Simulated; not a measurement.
# Ba on Ir(111): change of the work function

How does Ba on the fcc site change the work function of Ir(111) as the layer fills?

Calculated with an electronic-structure code; plane-wave DFT, PBEsol, built-in PAW.

### 1. Set-up

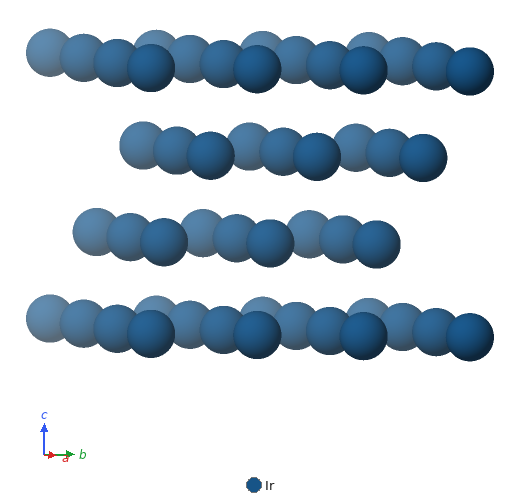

The cell as given, from the side, with the c axis up (iridium blue). 3×3×1 cells are drawn. Some periodic images of atoms are drawn too.

The cell holds 4 atoms: 4 Ir. Its edges and angles: a = 2.715 Å, b = 2.715 Å, c = 24.651 Å, α = 90.0°, β = 90.0°, γ = 60.0°. Vacuum lies along c.

### 2. The clean slab

The bare slab comes first, as the zero from which every change is counted. The two lowest layers are held at bulk places and the upper ones relax. The dipole correction removes the false field that a one-sided slab makes across the periodic vacuum, so each face gets a flat vacuum level of its own.

input.yaml reads:

```yaml
crystal:
  lattice:
    - [2.7152900398, 0.0, 0.0]
    - [1.3576450199, 2.3515101531, 0.0]
    - [0.0, 0.0, 24.6510751011]
  atoms:
    - { symbol: Ir, position: [0.0, 0.0, 0.3650956383] }
    - { symbol: Ir, position: [0.3333333333, 0.3333333333, 0.4550318794] }
    - { symbol: Ir, position: [0.6666666667, 0.6666666667, 0.5449681206] }
    - { symbol: Ir, position: [0.0, 0.0, 0.6349043617] }
kpoints:
  mp_grid: { grid: [13, 13, 1] }
hamiltonian:
  xc: pbesol
scf:
  occupations: { method: fermi_dirac, width: 0.1 }
  convergence: { dr2_threshold: 1.0e-08 }
efield:
  axis: 3
  dipole_correction: true
  ramp_position: 0.97
  ramp_width: 0.06
relax:
  f_tol: 0.02
  max_steps: 60
  constraints: [{ sites: [0, 1] }]
output:
  write_potential: true
  write_density: true
  volumetric_format: npy
```

Launch:

```bash
$ dft run input.yaml --threads 4 --pin off --max-ram 12288MiB --backend cpu --events-out ev --progress --plain --runs-dir out
```

Numbers of over 12 decimals in the logs are rounded to 6 here.

The program printed:

```text
Engine: dft, aarch64-unknown-linux-gnu
Pseudopotentials: kind: paw
Pseudopotential: Ir, paw, valence charge 17, recommended cutoff 420 eV (normal), Ir.paw
Functional definition: PBEsol
  exchange = pbesol_x
  correlation = pbesol_c
Crystal: 4 atoms, lattice volume = 157.398 Å³
Basis set: ecut = 420 eV, 3101 PW (Γ), exchange–correlation on 40×40×360 points (8 copies of the dense FFT grid, shifted against one another)
Bands: 41, of which v1, the nominal top of the filled ones, is band 34 counted from 1 (33 counted from 0)
Symmetry: 6 space group operations
k-points: 21 of 169 (time reversal used)
Non-local potential: Ir, projectors of the file, l = 0: 3, l = 1: 2, l = 2: 2, l = 3: 1
PAW form: soft (Blöchl's): semilocal exchange-correlation on the pseudo side does not see the compensation charge
PAW frozen core: Ir, regenerated for the run's functional, and the local potential with it (the file was generated under x = pbe(κ = 0.804, μ = 0.219515), c = pbe(β = 0.066725))
PAW one-centre angular grid: Ir, 590 points (default); XC on 64 Gauss nodes
Initial density: superposition of atomic densities (neutral atoms: chi_scale 0, normalization atom), corrected by the library's trained network
Initial wavefunctions: pseudopotential atomic-orbital guess
Functional: x = pbesol(κ = 0.804, μ = 0.123457), c = pbesol(β = 0.046)
SCF iter   1: F=—  HF=-47194.067055 eV  |F-HF|=—  |Δ(HF+E_count)|=         —  Δρ=8.04e-3  dr2=5.03e-1  ethr=1.77e-3  p=0.000 e·Å  D=9.34e-15 V/Å  ΔV_dip=-0.00 eV  dr2_dipole=5.02e-7  V_vac-E_F(+/−)=5.31/5.31 eV  ⟨swp⟩=8.1  Hψ=4042  notcnv=0  defer=2
efield: sawtooth ramp at fractional position 0.9700 (set: `efield.ramp_position`, or a place that a band, a saddle search or an elastic batch's reference lends), width 0.0600; the density the first Hamiltonian is built on has a dipole p = 0.000 e·Å; the dipole correction subtracts the counter field D = 9.34e-15 V/Å, which shifts the + side's vacuum level by -0.00 eV against the − side's; the planar-averaged density in the ramp window peaks in size at 1.1e-5 e/Å³
preconditioner: auto → LDOS  [metal: Δε(μ)=0.055 eV  Ē_g=6.309 eV  σ=0.100 eV  W_gap=0.14  n_scr=18 (ndim 8)  ℏωp=17.8 eV  f_vac=0.579  D(μ)=4.55/eV (n_scr^D=16)  β→1.0]
SCF iter   2: F=—  HF=-47194.052837 eV  |F-HF|=—  |Δ(HF+E_count)|=   1.42e-2  Δρ=3.58e-3  dr2=2.08e-2  ethr=7.39e-4  p=0.000 e·Å  D=1.47e-5 V/Å  ΔV_dip=-0.00 eV  dr2_dipole=9.46e-7  V_vac-E_F(+/−)=5.57/5.57 eV  ⟨swp⟩=2.3  Hψ=1266  notcnv=0  defer=4
SCF iter   3: F=—  HF=-47194.048633 eV  |F-HF|=—  |Δ(HF+E_count)|=   4.20e-3  Δρ=1.77e-3  dr2=6.91e-3  ethr=3.05e-5  p=0.000 e·Å  D=4.11e-6 V/Å  ΔV_dip=-0.00 eV  dr2_dipole=9.32e-9  V_vac-E_F(+/−)=5.64/5.64 eV  ⟨swp⟩=3.7  Hψ=2116  notcnv=0  defer=4
SCF iter   4: F=—  HF=-47194.047056 eV  |F-HF|=—  |Δ(HF+E_count)|=   1.58e-3  Δρ=5.52e-4  dr2=5.65e-4  ethr=1.02e-5  p=0.000 e·Å  D=4.11e-6 V/Å  ΔV_dip=-0.00 eV  dr2_dipole=3.16e-9  V_vac-E_F(+/−)=5.62/5.62 eV  ⟨swp⟩=2.0  Hψ=1229  notcnv=0  defer=4
SCF iter   5: F=—  HF=-47194.046927 eV  |F-HF|=—  |Δ(HF+E_count)|=   1.29e-4  Δρ=9.64e-5  dr2=2.85e-5  ethr=8.31e-7  p=0.000 e·Å  D=3.23e-6 V/Å  ΔV_dip=-0.00 eV  dr2_dipole=4.02e-10  V_vac-E_F(+/−)=5.63/5.63 eV  ⟨swp⟩=2.8  Hψ=1799  notcnv=0  defer=4
SCF iter   6: F=—  HF=-47194.046918 eV  |F-HF|=—  |Δ(HF+E_count)|=   8.36e-6  Δρ=3.02e-5  dr2=2.61e-6  ethr=4.19e-8  p=0.000 e·Å  D=1.89e-6 V/Å  ΔV_dip=-0.00 eV  dr2_dipole=5.34e-11  V_vac-E_F(+/−)=5.63/5.63 eV  ⟨swp⟩=2.5  Hψ=1577  notcnv=0  defer=4
SCF iter   7: F=—  HF=-47194.046910 eV  |F-HF|=—  |Δ(HF+E_count)|=   7.94e-6  Δρ=1.30e-5  dr2=3.14e-7  ethr=3.84e-9  p=0.000 e·Å  D=6.31e-7 V/Å  ΔV_dip=-0.00 eV  dr2_dipole=1.17e-15  V_vac-E_F(+/−)=5.63/5.63 eV  ⟨swp⟩=2.6  Hψ=1420  notcnv=0  defer=4
SCF iter   8: F=—  HF=-47194.046910 eV  |F-HF|=—  |Δ(HF+E_count)|=   6.13e-9  Δρ=2.20e-6  dr2=1.12e-8  ethr=4.62e-10  p=0.000 e·Å  D=1.09e-7 V/Å  ΔV_dip=-0.00 eV  dr2_dipole=2.71e-12  V_vac-E_F(+/−)=5.63/5.63 eV  ⟨swp⟩=2.7  Hψ=1520  notcnv=0  defer=4
SCF iter   9: F=-47194.046910 eV  HF=-47194.046910 eV  |F-HF|=2.58e-9  |Δ(HF+E_count)|=   5.05e-8  Δρ=4.57e-7  dr2=2.57e-10  ethr=1.47e-11  p=0.000 e·Å  D=7.26e-8 V/Å  ΔV_dip=-0.00 eV  dr2_dipole=3.70e-13  V_vac-E_F(+/−)=5.63/5.63 eV  ⟨swp⟩=10.8  Hψ=6434  notcnv=0
SCF 1 converged in 9 iterations: F = -47194.046910 eV  dr2 = 2.57e-10
  greatest PAW one-centre occupation: 1.000 electrons in one spin orbital (limit 2), on the Ir atom at site 1 (counted from 0), in its partial waves of l = 0
relax step   1: F+E_penalty+E_count = -47194.04691042 eV  Δ(F+E_penalty+E_count) = +0.000e0 eV  max|allowed force component| = 5.906e-1 eV/Å  Δτ_max = 0.0000 Å  (9 SCF iters, accepted)
Initial density: handed on by an earlier stage of this run
Initial wavefunctions: those handed on with the density
iter 1 solved again at ethr=2.64e-3 eV; its pass at ethr=3.10e-3 eV (dr2=1.79e0 eV) is discarded
SCF iter   1: F=—  HF=-47194.067820 eV  |F-HF|=—  |Δ(HF+E_count)|=         —  Δρ=1.15e-2  dr2=1.71e0  ethr=2.64e-3  p=0.000 e·Å  D=2.05e-7 V/Å  ΔV_dip=-0.00 eV  dr2_dipole=6.71e-1  V_vac-E_F(+/−)=5.60/5.60 eV  ⟨swp⟩=1.0  Hψ=3529  notcnv=0  defer=1
efield: sawtooth ramp at fractional position 0.9700 (set: `efield.ramp_position`, or a place that a band, a saddle search or an elastic batch's reference lends), width 0.0600; the density the first Hamiltonian is built on has a dipole p = 0.000 e·Å; the dipole correction subtracts the counter field D = 2.05e-7 V/Å, which shifts the + side's vacuum level by -0.00 eV against the − side's; the planar-averaged density in the ramp window peaks in size at 4.0e-6 e/Å³
preconditioner: auto → LDOS  [metal: Δε(μ)=0.013 eV  Ē_g=6.507 eV  σ=0.100 eV  W_gap=0.03  n_scr=18 (ndim 8)  ℏωp=17.8 eV  f_vac=0.587  D(μ)=4.78/eV (n_scr^D=18)  β→1.0]
SCF iter   2: F=—  HF=-47194.046364 eV  |F-HF|=—  |Δ(HF+E_count)|=   2.15e-2  Δρ=3.36e-3  dr2=3.16e-2  ethr=2.52e-3  p=0.007 e·Å  D=7.64e-3 V/Å  ΔV_dip=-0.19 eV  dr2_dipole=2.17e-3  V_vac-E_F(+/−)=5.47/5.66 eV  ⟨swp⟩=2.0  Hψ=933  notcnv=0  defer=1
SCF iter   3: F=—  HF=-47194.039176 eV  |F-HF|=—  |Δ(HF+E_count)|=   7.19e-3  Δρ=2.12e-3  dr2=2.57e-2  ethr=4.65e-5  p=0.001 e·Å  D=1.62e-3 V/Å  ΔV_dip=-0.04 eV  dr2_dipole=6.61e-5  V_vac-E_F(+/−)=5.59/5.63 eV  ⟨swp⟩=2.6  Hψ=1803  notcnv=0  defer=3
SCF iter   4: F=—  HF=-47194.034536 eV  |F-HF|=—  |Δ(HF+E_count)|=   4.64e-3  Δρ=5.44e-4  dr2=1.12e-3  ethr=3.78e-5  p=0.003 e·Å  D=3.82e-3 V/Å  ΔV_dip=-0.09 eV  dr2_dipole=5.67e-5  V_vac-E_F(+/−)=5.54/5.64 eV  ⟨swp⟩=2.0  Hψ=1298  notcnv=0  defer=3
[...]
SCF iter   3: F=—  HF=-47194.075097 eV  |F-HF|=—  |Δ(HF+E_count)|=   4.95e-4  Δρ=1.36e-3  dr2=1.08e-2  ethr=3.89e-6  p=0.002 e·Å  D=2.04e-3 V/Å  ΔV_dip=-0.05 eV  dr2_dipole=8.20e-6  V_vac-E_F(+/−)=5.58/5.63 eV  ⟨swp⟩=3.0  Hψ=1981  notcnv=0  defer=4
SCF iter   4: F=—  HF=-47194.072926 eV  |F-HF|=—  |Δ(HF+E_count)|=   2.17e-3  Δρ=2.49e-4  dr2=2.67e-4  ethr=3.68e-6  p=0.001 e·Å  D=7.60e-4 V/Å  ΔV_dip=-0.02 eV  dr2_dipole=6.28e-7  V_vac-E_F(+/−)=5.61/5.63 eV  ⟨swp⟩=2.1  Hψ=1509  notcnv=0  defer=4
SCF iter   5: F=—  HF=-47194.072907 eV  |F-HF|=—  |Δ(HF+E_count)|=   1.87e-5  Δρ=9.81e-5  dr2=4.20e-5  ethr=9.09e-8  p=0.001 e·Å  D=1.05e-3 V/Å  ΔV_dip=-0.03 eV  dr2_dipole=1.21e-6  V_vac-E_F(+/−)=5.60/5.63 eV  ⟨swp⟩=3.0  Hψ=1926  notcnv=0  defer=4
SCF iter   6: F=—  HF=-47194.072896 eV  |F-HF|=—  |Δ(HF+E_count)|=   1.14e-5  Δρ=3.31e-5  dr2=3.15e-6  ethr=1.43e-8  p=0.001 e·Å  D=1.18e-3 V/Å  ΔV_dip=-0.03 eV  dr2_dipole=1.40e-8  V_vac-E_F(+/−)=5.60/5.63 eV  ⟨swp⟩=3.0  Hψ=1809  notcnv=0  defer=4
SCF iter   7: F=—  HF=-47194.072896 eV  |F-HF|=—  |Δ(HF+E_count)|=   4.95e-7  Δρ=1.07e-5  dr2=3.20e-7  ethr=1.08e-9  p=0.001 e·Å  D=1.23e-3 V/Å  ΔV_dip=-0.03 eV  dr2_dipole=5.40e-10  V_vac-E_F(+/−)=5.60/5.63 eV  ⟨swp⟩=2.8  Hψ=1784  notcnv=0  defer=4
SCF iter   8: F=—  HF=-47194.072897 eV  |F-HF|=—  |Δ(HF+E_count)|=   1.18e-7  Δρ=3.60e-6  dr2=6.58e-8  ethr=1.09e-10  p=0.001 e·Å  D=1.26e-3 V/Å  ΔV_dip=-0.03 eV  dr2_dipole=9.92e-10  V_vac-E_F(+/−)=5.60/5.63 eV  ⟨swp⟩=2.9  Hψ=1727  notcnv=0  defer=4
SCF iter   9: F=-47194.072897 eV  HF=-47194.072897 eV  |F-HF|=6.88e-9  |Δ(HF+E_count)|=   3.55e-8  Δρ=1.03e-6  dr2=2.99e-9  ethr=3.41e-12  p=0.001 e·Å  D=1.28e-3 V/Å  ΔV_dip=-0.03 eV  dr2_dipole=1.03e-10  V_vac-E_F(+/−)=5.60/5.63 eV  ⟨swp⟩=8.8  Hψ=6893  notcnv=0
SCF 3 converged in 9 iterations: F = -47194.072897 eV  dr2 = 2.99e-9
relax step   3: F+E_penalty+E_count = -47194.07289665 eV  Δ(F+E_penalty+E_count) = -2.599e-2 eV  max|allowed force component| = 5.787e-2 eV/Å  Δτ_max = 0.0942 Å  (9 SCF iters, accepted)
SCF iter   1: F=—  HF=-47194.073036 eV  |F-HF|=—  |Δ(HF+E_count)|=         —  Δρ=2.33e-4  dr2=8.69e-4  ethr=6.22e-6  p=0.001 e·Å  D=1.28e-3 V/Å  ΔV_dip=-0.03 eV  dr2_dipole=3.29e-4  V_vac-E_F(+/−)=5.60/5.63 eV  ⟨swp⟩=2.0  Hψ=1366  notcnv=0  defer=4
efield: sawtooth ramp at fractional position 0.9700 (set: `efield.ramp_position`, or a place that a band, a saddle search or an elastic batch's reference lends), width 0.0600; the density the first Hamiltonian is built on has a dipole p = 0.001 e·Å; the dipole correction subtracts the counter field D = 1.28e-3 V/Å, which shifts the + side's vacuum level by -0.03 eV against the − side's; the planar-averaged density in the ramp window peaks in size at 2.8e-6 e/Å³
preconditioner: auto → LDOS  [metal: Δε(μ)=0.042 eV  Ē_g=6.397 eV  σ=0.100 eV  W_gap=0.10  n_scr=18 (ndim 8)  ℏωp=17.8 eV  f_vac=0.584  D(μ)=4.73/eV (n_scr^D=18)  β→1.0]
SCF iter   2: F=—  HF=-47194.073036 eV  |F-HF|=—  |Δ(HF+E_count)|=   3.01e-7  Δρ=1.05e-4  dr2=4.89e-5  ethr=1.28e-6  p=0.001 e·Å  D=1.08e-3 V/Å  ΔV_dip=-0.03 eV  dr2_dipole=4.22e-6  V_vac-E_F(+/−)=5.60/5.63 eV  ⟨swp⟩=2.0  Hψ=1220  notcnv=0  defer=4
SCF iter   3: F=—  HF=-47194.073024 eV  |F-HF|=—  |Δ(HF+E_count)|=   1.21e-5  Δρ=7.14e-5  dr2=2.70e-5  ethr=7.19e-8  p=0.001 e·Å  D=1.23e-3 V/Å  ΔV_dip=-0.03 eV  dr2_dipole=5.76e-8  V_vac-E_F(+/−)=5.60/5.63 eV  ⟨swp⟩=2.8  Hψ=1748  notcnv=0  defer=4
SCF iter   4: F=—  HF=-47194.073012 eV  |F-HF|=—  |Δ(HF+E_count)|=   1.17e-5  Δρ=9.36e-6  dr2=5.64e-7  ethr=3.97e-8  p=0.001 e·Å  D=1.19e-3 V/Å  ΔV_dip=-0.03 eV  dr2_dipole=3.18e-10  V_vac-E_F(+/−)=5.60/5.63 eV  ⟨swp⟩=2.1  Hψ=1290  notcnv=0  defer=4
SCF iter   5: F=—  HF=-47194.073003 eV  |F-HF|=—  |Δ(HF+E_count)|=   8.68e-6  Δρ=4.46e-6  dr2=8.67e-8  ethr=8.29e-10  p=0.001 e·Å  D=1.20e-3 V/Å  ΔV_dip=-0.03 eV  dr2_dipole=4.04e-10  V_vac-E_F(+/−)=5.60/5.63 eV  ⟨swp⟩=2.3  Hψ=1411  notcnv=0  defer=4
SCF iter   6: F=-47194.073003 eV  HF=-47194.073003 eV  |F-HF|=8.48e-9  |Δ(HF+E_count)|=   4.66e-8  Δρ=1.11e-6  dr2=2.87e-9  ethr=1.47e-11  p=0.001 e·Å  D=1.20e-3 V/Å  ΔV_dip=-0.03 eV  dr2_dipole=2.53e-12  V_vac-E_F(+/−)=5.60/5.63 eV  ⟨swp⟩=9.4  Hψ=7033  notcnv=0
SCF 4 converged in 6 iterations: F = -47194.073003 eV  dr2 = 2.87e-9
relax step   4: F+E_penalty+E_count = -47194.07300345 eV  Δ(F+E_penalty+E_count) = -1.068e-4 eV  max|allowed force component| = 1.298e-2 eV/Å  Δτ_max = 0.0029 Å  (6 SCF iters, accepted)
NSCF: frozen V_eff on 21 k-points
the band table was solved once a step of the walk had ended and its energy, with any forces and stress, was formed, with the checks that follow a solve (4181 applications of the Hamiltonian). They found nothing against the state; the energy, forces and stress were not computed again (output.eigenvalues in the input reference)
WARN: The output density's exchange-correlation potential varies sharply where the density is thin. Do not read a vacuum level from v_tot or v_xc, or from such a field of the output density. On a cell that repeats whose density bears no net charge and no dipole along the vacuum's axis use v_es (v_loc + v_h of the components); under efield.dipole_correction with no amplitude use v_es + v_field, which holds any externa [...]
SCF converged after 6 iterations
Free energy (F): -47194.073003 eV
Harris-Foulkes:  -47194.073003 eV  (|F-HF|=8.48e-9)
Internal energy: -47193.919636 eV  (E = F + TS)
E sigma→0 (E₀):  -47193.996320 eV
Entropy (-TS):   -0.153367 eV (-38.342 meV/atom)
Fermi energy:    5.600726 eV
Dipole field:    D = 0.001201 V/Å  (p = 0.001045 e·Å, saw-weighted, corrected)
Work function:   Φ+ = 5.5994 eV   Φ− = 5.6290 eV
Levels:          The Fermi level and band energies are counted from a zero that moves with the ramp; work functions are not
--- Per-component energies (eV) ---
  E_band       = -1684.344649
  E_kinetic    = 2486.478938
  E_local      = -118826.254932  (includes V_loc(G=0)·N_el)
  E_nonlocal   = 304.604355
  E_hartree    = 58241.175161
  E_xc         = -1062.033026
  E_vxc        = -1193.482917  (∫ρ·V_xc dr)
  E_paw        = -36354.832307  (= ΣΔE_a)
  E_vpaw       = -938.043719  (= ΣTr[D̂ρ^β])
  E_aug_tail   = 0.000213  (compensation charges beyond the density's cutoff)
  E_efield     = 0.000001  (sawtooth field / dipole correction)
  E_vefield    = 0.002716  (∫n·V_field dr)
  E_ewald      = 48015.880822
  E_core_change = 1.061139  (= ΣΔE_core)
  E_smearing   = -0.153367  (= −TS)
  E_closure    = 0.000000  (closes the sum)
  Σ components = -47194.073003   (vs F -47194.073003, Δ=0.00e0)
--- Forces (eV/Å), atoms counted from 1 ---
  atom   1  Ir     0.00000000    -0.00000000     0.51173008
  atom   2  Ir    -0.00000000    -0.00000000    -0.50383089
  atom   3  Ir     0.00000000     0.00000000    -0.01298310
  atom   4  Ir     0.00000000     0.00000000     0.00509254
  max |Σ_I F_I| component: 8.63e-6 eV/Å
--- Band table (eV; the first three rows and the last of 21) ---
  k-point 0: bands = [... 30 lower, 2.6953, 4.3725, 4.3725, 4.7380, 4.7380, 4.8798, 5.7197, 5.7197, ... 3 higher]
  k-point 1: bands = [... 30 lower, 2.8674, 4.1569, 4.2173, 4.3161, 4.7942, 4.8012, 5.1394, 5.7184, ... 3 higher]
  k-point 2: bands = [... 30 lower, 3.3509, 3.6025, 3.7823, 4.1134, 4.3466, 4.8376, 5.5913, 5.7152, ... 3 higher]
  k-point 20: bands = [... 30 lower, 4.2927, 4.3452, 5.3427, 5.9243, 6.0565, 6.2932, 10.4390, 11.5945, ... 3 higher]
--- Relaxed structure (4 steps of the walk, 3 accepted, 0 SCFs on fresh bases) ---
  F+E_penalty+E_count = -47194.07300345 eV   max|allowed force component| = 1.298e-2 eV/Å
  atoms:
    - { symbol: Ir, position: [0.0, 0.0, 0.365096] }
    - { symbol: Ir, position: [0.333333, 0.333333, 0.4550318794] }
    - { symbol: Ir, position: [0.666667, 0.666667, 0.543276] }
    - { symbol: Ir, position: [-4.309332150860485e-18, 0, 0.631202] }
```

Run time: 14 s. Hardware: 4 threads of Arm Neoverse V2, shared host; peak memory 0.45 GiB; 50 s of CPU time.

Step by step:

| step | energy less that of the first step (eV) | largest force component (eV/Å) |
| --- | --- | --- |
| 1 | 0.0000 | 0.5906 |
| 2 | 0.0126 | 0.9144 |
| 3 | -0.0260 | 0.0579 |
| 4 | -0.0261 | 0.0130 |

Relaxation step 2 was tried and not accepted.

Forces are held to the 6 operations that the run works with; a distortion that breaks them can't arise in this run.

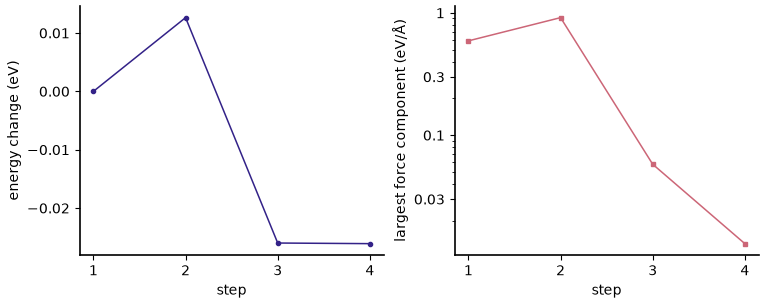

Energy and largest force along the relaxation.

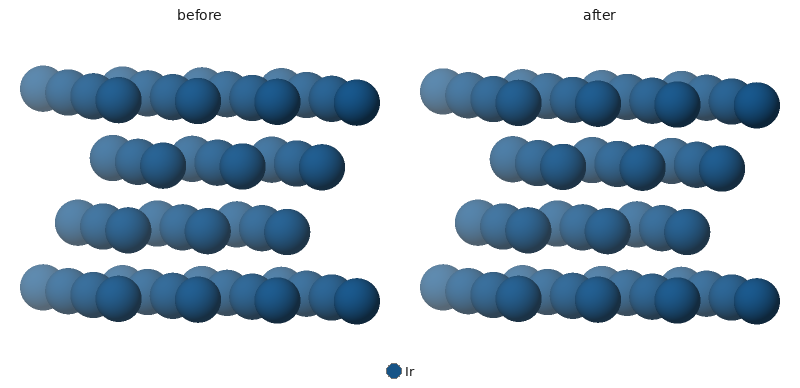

Before and after, at one scale.

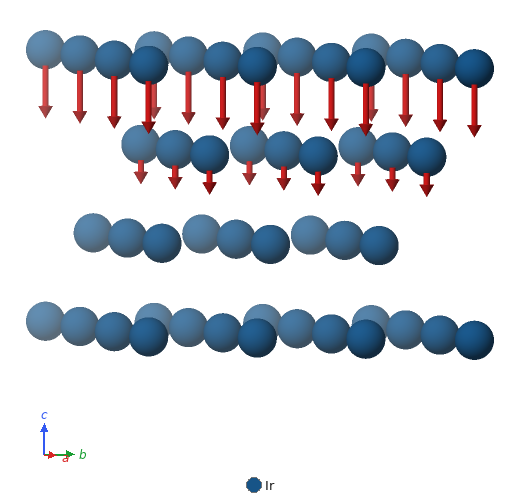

Displacements in the relaxation, exaggerated; the longest in the cell stands for 0.09 Å. 3×3×1 cells are drawn. Some periodic images of atoms are drawn too.

The atoms that moved most (Å):

| atom | dx | dy | dz | length |
| --- | --- | --- | --- | --- |
| Ir4 | 0.000 | 0.000 | -0.091 | 0.091 |
| Ir3 | 0.000 | 0.000 | -0.042 | 0.042 |

The relaxed structure:

```xyz
4
Lattice="2.7153 0.0000 0.0000 1.3576 2.3515 0.0000 0.0000 0.0000 24.6511" Properties=species:S:1:pos:R:3
Ir    0.0000    0.0000    9.0000
Ir    1.3576    0.7838   11.2170
Ir    2.7153    1.5677   13.3923
Ir    0.0000    0.0000   15.5598
```

Numbers from this step:

```
energy at zero smearing        : -47193.9963 eV
work function, upper face      : 5.599 eV
work function, lower face      : 5.629 eV
dipole along the normal        : 0.001045 e·Å
step between the vacuum levels : -0.02961 eV
```

Running mean over 2.217 Å of the planar mean; the ramp of the sawtooth is left out. Electron's electrostatic potential energy less the Fermi level against z:

| z (Å) | electron's electrostatic potential energy less the Fermi level (eV) |
| --- | --- |
| 4 | 5.63 |
| 6 | 5.56 |
| 8 | -5.36 |
| 10 | -13.2 |
| 12 | -14.0 |
| 14 | -13.9 |
| 16 | -11.2 |
| 18 | 5.24 |
| 20 | 5.60 |

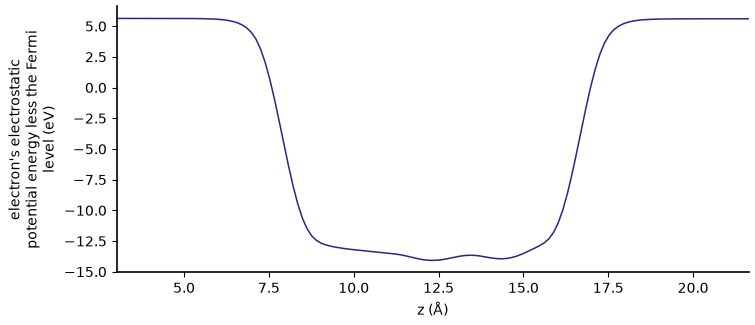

Electron's electrostatic potential energy less the Fermi level, plotted against z.

The relaxation took 4 steps and lowered the energy by 0.026 eV; the largest force on the free atoms ends at 0.013 eV/Å.

The work function of the upper face is 5.60 eV.

(Part 1 of 5 ends here.)

[Logs are printed without paths, hosts, clocks, repeated set-up lines and the standing remarks that a program may print on its own settings, such as how far it seeks lower states.]

[Hosts, paths, dates, database ids (printed as entryN), source tags and the programs' standing remarks are cut or masked in the printed files.]

[Maps of the electrostatic potential energy from the program leave out the sawtooth potential of an applied field or a dipole correction, so their vacuum need not be flat; planar profiles and work functions include it.]
